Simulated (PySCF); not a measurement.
**CH₉Ge₂NSi: a tour of settings**

Aim: see how CH₉Ge₂NSi (`[H]/N=[CH]\[GeH2][GeH2][SiH3]`) answers to the choice of functional, basis, grid and SCF options.

Computed with PySCF 2.14.0, with density-fitted response routines of our own, on a single molecule, in the gas phase or a continuum. Atoms are numbered from 0 throughout.

## Step 1: Starting geometry

14 atoms, charge 0, multiplicity 1; geometry from: GFN2-xTB.

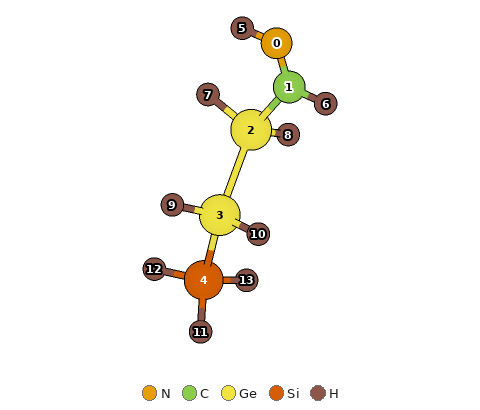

The starting geometry (nitrogen amber, carbon green, germanium yellow, silicon orange, hydrogen brown), atoms numbered.

## Step 2: Shielding tensors: PBE0/pcSseg-1

What the job is given:

```
{"job": {"kind": "nmr", "xc": "PBE0", "basis": "pcSseg-1"}, "charge": 0, "multiplicity": 1}
N      3.755791    -0.267283     0.312009
C      2.660619    -0.797690     0.018315
Ge     1.056986     0.065496    -0.781039
Ge    -0.980081     0.068828     0.500890
Si    -3.056405     0.294974    -0.578012
H      3.816380     0.732760     0.110332
H      2.582536    -1.862589     0.234689
H      1.500830     1.459799    -1.196072
H      0.840692    -0.622930    -2.117722
H     -0.773946     1.100810     1.594118
H     -0.925071    -1.195817     1.338794
H     -4.136400    -0.127873     0.312236
H     -3.268178     1.689874    -0.964799
H     -3.074431    -0.538834    -1.780956
```

With the program's defaults for keys left out, this is: GIAO PBE0/pcSseg-1 NMR shielding, non-relativistic, gas phase.

On the command line:

```bash
$ OMP_NUM_THREADS=1 python probes_run.py task.json out
```

One launch serves the whole session: the jobs run in the order shown.

The log of the run:

```text
coarse grid: 53792 points
cycle   1  E = -4540.4209440437  dE = -1.153e+00  |g| = 1.191e+00  |ddm| = 3.534e+00
cycle   2  E = -4540.3330186538  dE =  8.793e-02  |g| = 1.266e+00  |ddm| = 1.256e+00
cycle   3  E = -4540.4938111410  dE = -1.608e-01  |g| = 2.907e-01  |ddm| = 1.001e+00
cycle   4  E = -4540.5110023746  dE = -1.719e-02  |g| = 1.036e-01  |ddm| = 2.520e-01
cycle   5  E = -4540.5128836562  dE = -1.881e-03  |g| = 1.532e-02  |ddm| = 6.999e-02
cycle   6  E = -4540.5129492978  dE = -6.564e-05  |g| = 4.103e-03  |ddm| = 2.147e-02
cycle   7  E = -4540.5129536827  dE = -4.385e-06  |g| = 9.834e-04  |ddm| = 4.676e-03
final grid: 108552 points
cycle   8  E = -4540.5129546184  dE = -2.875e-08  |g| = 1.151e-03  |ddm| = 2.864e-03
cycle   9  E = -4540.5129545375  dE =  8.090e-08  |g| = 1.432e-03  |ddm| = 2.497e-03
cycle  10  E = -4540.5129548838  dE = -3.462e-07  |g| = 1.328e-04  |ddm| = 1.238e-03
cycle  11  E = -4540.5129548881  dE = -4.323e-09  |g| = 5.218e-05  |ddm| = 1.429e-04
cycle  12  E = -4540.5129548886  dE = -5.366e-10  |g| = 3.610e-06  |ddm| = 3.321e-05
converged SCF energy = -4540.5129548886

GIAO shielding tensors (ppm)
atom      isotropic    diamagn.    paramagn.     s11        s22        s33       span
  0 N     -177.278     320.620    -497.898   -627.461   -121.099    216.727    844.188
  1 C        2.669     257.035    -254.367   -111.747     -5.773    125.525    237.272
  2 Ge    1570.410    2756.903   -1186.492   1438.723   1585.955   1686.553    247.830
  3 Ge    1731.734    2759.444   -1027.710   1696.944   1729.517   1768.741     71.797
  4 Si     456.317     879.563    -423.245    445.741    454.005    469.206     23.465
  5 H       18.646      34.349     -15.702      3.863     24.273     27.803     23.941
  6 H       22.580      29.621      -7.042     17.419     20.894     29.425     12.006
  7 H       27.982      30.862      -2.880     21.669     23.319     38.959     17.290
  8 H       27.466      30.043      -2.578     21.040     23.020     38.337     17.296
  9 H       28.352      30.826      -2.474     21.151     23.200     40.706     19.555
 10 H       28.295      30.936      -2.640     21.022     23.279     40.586     19.564
 11 H       27.893      27.849       0.044     23.775     25.357     34.546     10.771
 12 H       28.024      28.107      -0.083     24.024     25.832     34.217     10.193
 13 H       28.038      28.200      -0.162     23.808     26.389     33.916     10.108
```

Run time: 36 s. Hardware: 1 thread of Arm Neoverse V2, shared host; peak memory 0.78 GiB.

Shifts follow as δ = σ(reference) − σ, with reference shieldings (ppm) from runs at the same level and on the same kind of geometry: 1H TMS 31.72, 13C TMS 186.9, 29Si TMS 349.2, 15N NH3 267.7, 73Ge GeMe4 1331. The references are single molecules in the gas phase, so shifts against H2O, NH3, PH3, H3PO4 or CFCl3 are not on the usual liquid scales and can be off by tens of ppm. Atoms listed in one row are averaged.

```csv
atoms,environment,σ (ppm),δ (ppm)
C1,C=N carbon,2.7,184.3
H5,hydrogen on an imine nitrogen,18.65,13.07
H6,hydrogen on a C=N carbon,22.58,9.14
"H7, H8","hydrogen on a germanium bonded to C, Ge",27.72,3.99
"H11, H12, H13",hydrogen on a silicon bonded to Ge,27.98,3.73
"H9, H10","hydrogen on a germanium bonded to Ge, Si",28.32,3.39
N0,imine nitrogen,-177.3,445.0
Ge2,"germanium bonded to C, Ge, 2 H",1570,-239
Ge3,"germanium bonded to Ge, Si, 2 H",1732,-401
Si4,"silicon bonded to Ge, 3 H",456.3,-107.2
```

The run also stored atomic charges by several schemes (e):

```
atoms  Mulliken    IAO  Hirshfeld  ESP fit
   N0     -0.31  -0.38      -0.21    -0.69
   C1     -0.21  -0.17      -0.03     0.28
  Ge2      0.23   0.31       0.22     0.11
  Ge3     -0.30   0.06       0.14     0.05
  Si4      0.41   0.34       0.23     0.27
```

IAO charges:

N0 -0.38; C1 -0.17; Ge2 0.31; Ge3 0.06; Si4 0.34; H5 0.24; H6 0.15; H7 -0.08; H8 -0.08; H9 -0.06; H10 -0.06; H11 -0.09; H12 -0.09; H13 -0.10

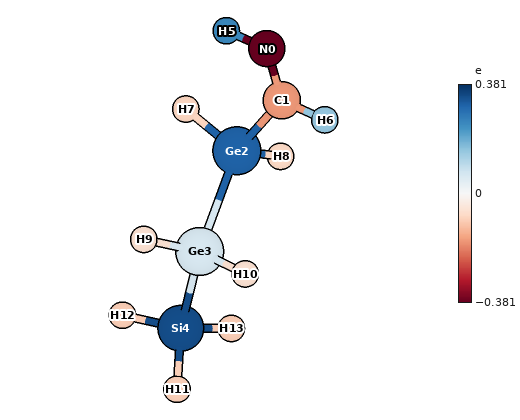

IAO charges, as colours on the atoms.

Mayer bond orders: N0–C1 2.00, C1–Ge2 0.84, Ge2–Ge3 0.90, Ge3–Si4 0.88.

The fields below are evaluated on a grid from the run's orbitals.

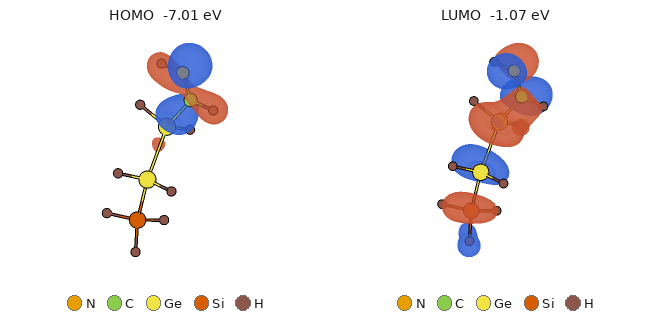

Frontier orbitals at PBE0/pcSseg-1; each surface holds 70 % of the orbital's density, blue and red mark the sign.

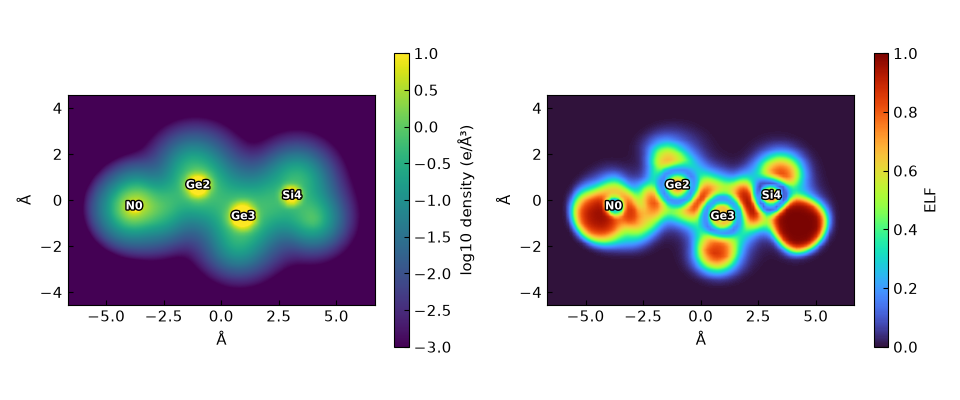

Density (left) and ELF (right) in a plane through or near 4 of the atoms.

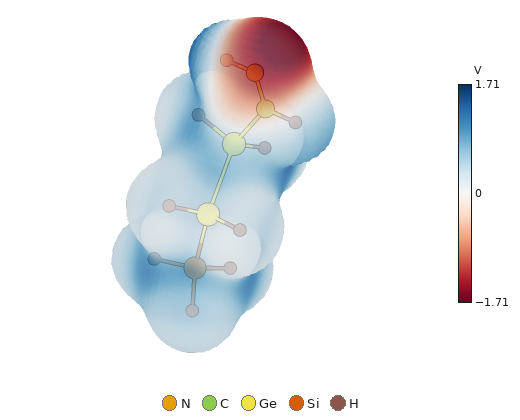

The potential that a unit positive charge feels on the 0.002 e/bohr³ surface, from -1.71 V near N0 to 1.27 V near H5.

## Step 3: TDDFT and polarisability: PBE0/def2-SVPD

Settings changed since step 2:

```diff
@@ -1,2 +1,2 @@
-{"job": {"kind": "nmr", "xc": "PBE0", "basis": "pcSseg-1"}, "charge": 0, "multiplicity": 1}
+{"job": {"kind": "uv", "xc": "PBE0", "basis": "def2-SVPD", "nstates": 6, "ntriplets": 2}, "charge": 0, "multiplicity": 1}
 N      3.755791    -0.267283     0.312009
```

Method: TDDFT PBE0/def2-SVPD, vertical, gas phase, core orbitals frozen in the response.

The log of the run:

```text
coarse grid: 53792 points
cycle   1  E = -4540.2561603060  dE = -1.041e+00  |g| = 5.514e-01  |ddm| = 4.702e+00
cycle   2  E = -4540.1996831681  dE =  5.648e-02  |g| = 7.481e-01  |ddm| = 2.361e+00
cycle   3  E = -4540.2938580190  dE = -9.417e-02  |g| = 1.607e-01  |ddm| = 1.848e+00
cycle   4  E = -4540.2995194931  dE = -5.661e-03  |g| = 2.903e-02  |ddm| = 3.062e-01
cycle   5  E = -4540.2996716973  dE = -1.522e-04  |g| = 8.949e-03  |ddm| = 4.610e-02
cycle   6  E = -4540.2996987371  dE = -2.704e-05  |g| = 2.038e-03  |ddm| = 2.326e-02
cycle   7  E = -4540.2996997703  dE = -1.033e-06  |g| = 4.085e-04  |ddm| = 4.084e-03
final grid: 108552 points
cycle   8  E = -4540.2996665150  dE = -5.835e-08  |g| = 5.033e-04  |ddm| = 5.776e-03
cycle   9  E = -4540.2996664616  dE =  5.339e-08  |g| = 7.326e-04  |ddm| = 2.758e-03
cycle  10  E = -4540.2996665692  dE = -1.075e-07  |g| = 1.288e-04  |ddm| = 1.733e-03
cycle  11  E = -4540.2996665735  dE = -4.289e-09  |g| = 1.547e-05  |ddm| = 1.882e-04
cycle  12  E = -4540.2996665735  dE = -3.820e-11  |g| = 3.219e-06  |ddm| = 2.766e-05
converged SCF energy = -4540.2996665735

Static polarisability (au): isotropic 121.355, principal 95.041 100.529 168.496

Singlet excitations
state   eV       nm        f      main configurations
  1   4.2867    289.2   0.02362   H->L 0.84
  2   5.8029    213.7   0.13666   H->L+1 0.79
  3   6.0734    204.1   0.01642   H->L+2 0.81
  4   6.2286    199.1   0.03227   H->L+4 0.81, H->L+6 0.08
  5   6.2788    197.5   0.14388   H->L+3 0.62, H-1->L 0.29
  6   6.3945    193.9   0.31905   H-1->L 0.52, H->L+3 0.22, H->L+2 0.10

Triplet excitations (Tamm-Dancoff, eV): 3.4715 4.9594
```

It took 47 s on 1 thread of Arm Neoverse V2, shared host; peak memory 0.87 GiB.

The orbitals next to the gap, with their largest atomic shares:

```csv
orbital,eV,atoms
HOMO−3,-9.17,"Ge3 23 %, Ge2 18 %, H10 17 %"
HOMO−2,-8.85,"Ge3 34 %, Si4 27 %, H9 11 %"
HOMO−1,-8.35,"Ge2 29 %, Ge3 25 %, H8 9 %"
HOMO,-7.04,"N0 46 %, C1 19 %, Ge2 12 %"
LUMO,-1.12,"C1 24 %, N0 24 %, Ge2 15 %"
LUMO+1,-0.28,"Ge3 21 %, Si4 18 %, Ge2 16 %"
LUMO+2,-0.02,"Ge3 25 %, Ge2 19 %, Si4 15 %"
```

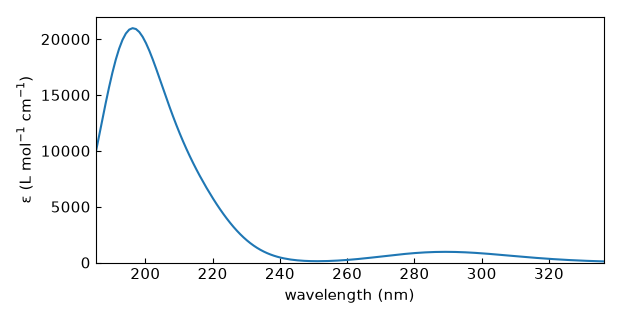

Absorption spectrum: each of the 6 states is a Gaussian band of 0.4 eV half-width at 1/e. Beyond the last state computed it falls off for lack of states.

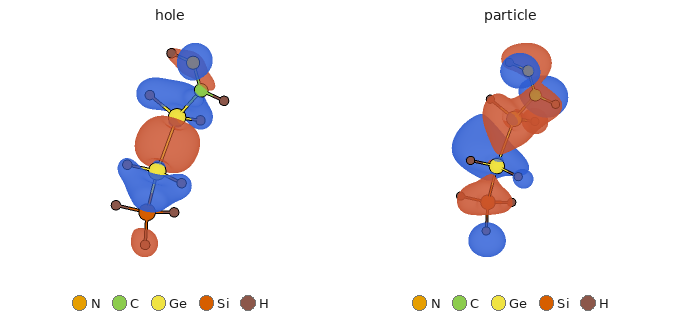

Leading natural transition orbitals of singlet state 6: the electron leaves the hole (left) for the particle orbital (right).

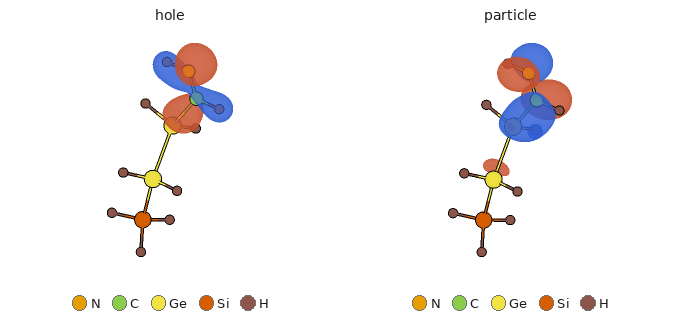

Leading natural transition orbitals of singlet state 1: the electron leaves the hole (left) for the particle orbital (right).

Ground-state properties from the same run:

```csv
property,computed
dipole moment (D),2.30
polarisability (Å³),17.98
HOMO–LUMO gap (eV),5.92
−ε(HOMO) (eV),7.04
```

## Step 4: NMR shieldings: KT2/def2-TZVP

Settings changed since step 3:

```diff
@@ -1,2 +1,2 @@
-{"job": {"kind": "uv", "xc": "PBE0", "basis": "def2-SVPD", "nstates": 6, "ntriplets": 2}, "charge": 0, "multiplicity": 1}
+{"job": {"kind": "nmr", "xc": "KT2", "basis": "def2-TZVP", "pop": false}, "charge": 0, "multiplicity": 1}
 N      3.755791    -0.267283     0.312009
```

Method: GIAO KT2/def2-TZVP NMR shielding, non-relativistic, gas phase.

The log of the run:

```text
coarse grid: 53792 points
cycle   1  E = -4562.9901454209  dE = -9.649e-01  |g| = 5.673e-01  |ddm| = 2.810e+00
cycle   2  E = -4562.7394954572  dE =  2.506e-01  |g| = 1.157e+00  |ddm| = 1.709e+00
cycle   3  E = -4563.0251711180  dE = -2.857e-01  |g| = 2.871e-01  |ddm| = 1.511e+00
cycle   4  E = -4563.0447743296  dE = -1.960e-02  |g| = 7.249e-02  |ddm| = 2.233e-01
cycle   5  E = -4563.0456406170  dE = -8.663e-04  |g| = 3.698e-02  |ddm| = 1.091e-01
cycle   6  E = -4563.0461045234  dE = -4.639e-04  |g| = 7.556e-03  |ddm| = 4.539e-02
cycle   7  E = -4563.0461183941  dE = -1.387e-05  |g| = 1.860e-03  |ddm| = 7.843e-03
cycle   8  E = -4563.0461191706  dE = -7.765e-07  |g| = 4.520e-04  |ddm| = 2.234e-03
final grid: 108552 points
cycle   9  E = -4563.0461376398  dE = -5.151e-08  |g| = 6.555e-04  |ddm| = 3.248e-03
cycle  10  E = -4563.0461374254  dE =  2.143e-07  |g| = 1.199e-03  |ddm| = 1.218e-03
cycle  11  E = -4563.0461376919  dE = -2.664e-07  |g| = 3.392e-04  |ddm| = 9.181e-04
cycle  12  E = -4563.0461377174  dE = -2.551e-08  |g| = 3.121e-05  |ddm| = 2.347e-04
cycle  13  E = -4563.0461377176  dE = -1.673e-10  |g| = 4.756e-06  |ddm| = 2.678e-05
converged SCF energy = -4563.0461377176

GIAO shielding tensors (ppm)
atom      isotropic    diamagn.    paramagn.     s11        s22        s33       span
  0 N     -121.859     320.987    -442.846   -490.152    -77.978    202.554    692.707
  1 C       20.092     253.980    -233.889    -78.647     13.594    125.328    203.976
  2 Ge    1603.621    2765.013   -1161.393   1475.532   1619.424   1715.906    240.374
  3 Ge    1754.735    2763.620   -1008.885   1721.583   1754.364   1788.257     66.674
  4 Si     448.471     881.905    -433.434    436.693    445.125    463.594     26.901
  5 H       20.133      33.344     -13.211      7.577     25.189     27.631     20.055
  6 H       22.812      28.842      -6.030     17.778     21.419     29.238     11.461
  7 H       27.948      31.198      -3.249     21.863     23.397     38.585     16.722
  8 H       27.323      30.341      -3.018     21.179     23.042     37.747     16.568
  9 H       28.243      30.074      -1.831     21.229     23.179     40.320     19.091
 10 H       28.192      30.105      -1.913     21.116     23.286     40.176     19.060
 11 H       27.770      28.878      -1.108     23.978     25.271     34.060     10.083
 12 H       27.952      29.465      -1.512     24.317     25.790     33.751      9.434
 13 H       27.979      29.694      -1.715     24.151     26.315     33.471      9.320
```

Wall time 49 s (1 thread of Arm Neoverse V2, shared host); peak memory 0.9 GiB.

Key values: σ C1 20.1, N0 -121.9, Ge2 1604, Ge3 1755, H5 20.13, H6 22.81 ppm.

## Step 5: Excited states and response: PBE/pcseg-1 in chloroform

Settings changed since step 4:

```diff
@@ -1,2 +1,2 @@
-{"job": {"kind": "nmr", "xc": "KT2", "basis": "def2-TZVP", "pop": false}, "charge": 0, "multiplicity": 1}
+{"job": {"kind": "uv", "xc": "PBE", "basis": "pcseg-1", "solvent": "chloroform", "nstates": 6, "ntriplets": 2, "tda": true, "grid": 3, "scf": {"guess": "sap"}}, "charge": 0, "multiplicity": 1}
 N      3.755791    -0.267283     0.312009
```

With the program's defaults for keys left out, this is: TDA PBE/pcseg-1, vertical, IEF-PCM chloroform (non-equilibrium linear response), core orbitals frozen in the response.

The log of the run:

```text
final grid: 176752 points
cycle   1  E = -4538.2488971581  dE =  1.186e+00  |g| = 2.490e+00  |ddm| = 7.605e+00
cycle   2  E = -4527.2734396904  dE =  1.098e+01  |g| = 5.762e+00  |ddm| = 1.025e+01
cycle   3  E = -4540.2026050378  dE = -1.293e+01  |g| = 5.914e-01  |ddm| = 7.581e+00
cycle   4  E = -4540.2319242243  dE = -2.932e-02  |g| = 5.610e-01  |ddm| = 2.002e+00
cycle   5  E = -4540.3419313389  dE = -1.100e-01  |g| = 1.591e-01  |ddm| = 8.973e-01
cycle   6  E = -4540.3466049871  dE = -4.674e-03  |g| = 9.008e-02  |ddm| = 1.830e-01
cycle   7  E = -4540.3484645589  dE = -1.860e-03  |g| = 1.736e-02  |ddm| = 8.932e-02
cycle   8  E = -4540.3485564014  dE = -9.184e-05  |g| = 3.905e-03  |ddm| = 2.931e-02
cycle   9  E = -4540.3485613671  dE = -4.966e-06  |g| = 9.902e-04  |ddm| = 7.774e-03
cycle  10  E = -4540.3485617720  dE = -4.048e-07  |g| = 2.539e-04  |ddm| = 1.865e-03
cycle  11  E = -4540.3485618007  dE = -2.879e-08  |g| = 4.923e-05  |ddm| = 4.428e-04
cycle  12  E = -4540.3485618016  dE = -8.995e-10  |g| = 1.123e-05  |ddm| = 9.294e-05
converged SCF energy = -4540.3485618016

Static polarisability (au): isotropic 146.435, principal 114.284 119.901 205.122

Singlet excitations
state   eV       nm        f      main configurations
  1   4.2039    294.9   0.08356   H->L 0.98
  2   5.1208    242.1   0.05568   H->L+1 0.75, H-1->L 0.15, H->L+2 0.09
  3   5.2804    234.8   0.00651   H->L+2 0.87, H-1->L 0.08
  4   5.4820    226.2   0.00566   H->L+3 0.97
  5   5.6736    218.5   0.31494   H-1->L 0.53, H->L+1 0.11, H->L+4 0.11
  6   5.7616    215.2   0.07510   H-2->L 0.90

Triplet excitations (Tamm-Dancoff, eV): 3.4128 4.7176
```

Wall time 20 s (1 thread of Arm Neoverse V2, shared host); peak memory 0.8 GiB.

In short: HOMO -5.67 eV, LUMO -1.89 eV; lowest singlet 4.20 eV.

[end of part 1 of 2]
